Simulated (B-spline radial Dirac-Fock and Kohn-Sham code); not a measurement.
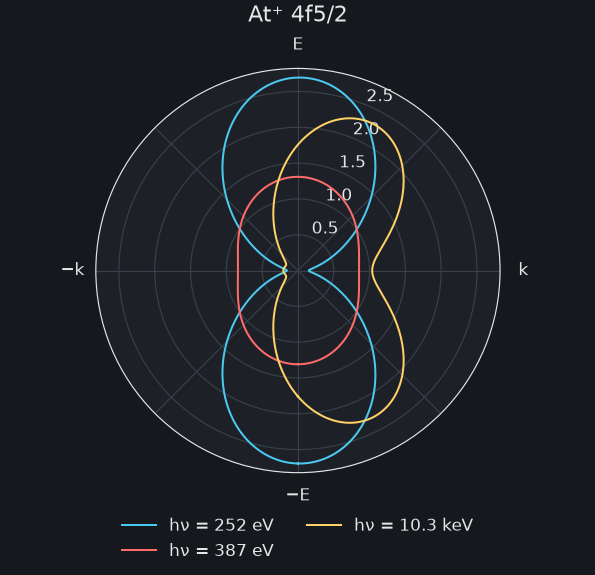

Figure. Angular distribution of photoelectrons from N6 (4f5/2) in the plane of the polarisation E (up) and the photon direction k (right), relative to an isotropic one. The figure is for At⁺. The calculation used a Dirac–Hartree–Slater potential; 1 + βP₂(cos θ) + (δ + γ cos²θ) sin θ cos φ with E1 and E1–E2 terms (a B-spline radial atomic code). Open shells are averaged over j.

Describe what the figure shows.

At 252 eV, β = 1.695, γ = 0.063 and δ = −0.002. At 387 eV, β = 0.309, γ = −0.011 and δ = 0.008. At 10.3 keV, β = 0.758, γ = 1.635 and δ = 0.416. At 10.3 keV the emission 45° forward of E is 6.5 times that 45° backward, and the lobe peaks 27° from E towards k.
